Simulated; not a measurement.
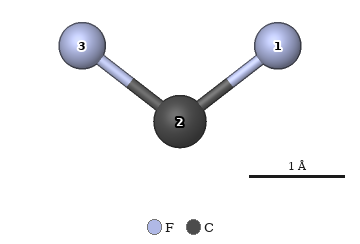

Fig. 1: The structure (ball-and-stick view, seen on its broad side; atoms are numbered from 1 in the order of the input).

Single-point calculation of CF₂

- system: CF₂
- method: B3LYP/def2-SVP, RKS

The geometry was optimised with r2SCAN/def2-SVP.

The input:
```yaml
crystal:
  periodic: [false, false, false]
  atoms:
    - {symbol: F, position_ang: [2.047709, -0.268117, 0.544028]}
    - {symbol: C, position_ang: [1.265247, -0.075029, -0.479337]}
    - {symbol: F, position_ang: [2.070524, -0.043074, -1.502720]}
basis:
  gaussian: {orbitals: def2-SVP}
hamiltonian: {xc: {name: B3LYP}}
```

Machine: 8 threads of Arm Neoverse V2, 24 GiB of memory available, shared host.

Command:
```bash
dft run molecule.yaml --threads 8 --pin off --max-ram 17400MiB --events-out events.jsonl --progress --plain --runs-dir runs
```

What the program printed:
```
Functional definition: B3LYP
  name "B3LYP"
  parameter a0 = 0.2
  parameter ax = 0.72
  parameter ac = 0.81
  exchange = (1 - a0 - ax)*slater_x + ax*b88_x + a0*exact_x
  correlation = (1 - ac)*vwn_rpa_c + ac*lyp_c
408 factors; integrals over basis functions are off by at most 1.0e-3 eV
mean field evaluation 1: about -6462.1640 eV, gradient 2.5e1 eV
mean field evaluation 2: about -6461.2154 eV, gradient 3.5e1 eV
mean field evaluation 4: about -6463.0174 eV, gradient 4.2e-1 eV
mean field evaluation 8: about -6463.0161 eV, gradient 4.3e-3 eV
mean field -6463.01605334 eV, -237.5114591705 hartree, gradient 5.2e-6 eV, S^2 0.000000; 0 other end points of the search recorded, 0 dependent functions left out
reference -6463.01616024 eV, -237.5114630992 hartree; 12, 12 occupied and 30, 30 virtual orbitals, 408 factors
Total energy: -6463.01616024 eV, -237.5114630992 hartree
```

Results in brief:

| quantity | value |
| --- | --- |
| outcome | converged |
| total energy | −237.511463 hartree |
| basis functions | 42 |
| SCF solution under orbital rotations | stable |
| peak memory | 0.083 GiB |

Time and hardware: the run behind this (3 atoms in its input) needed 0.14 s of wall time on 8 threads of Arm Neoverse V2. The machine was shared, and the program was a development build.
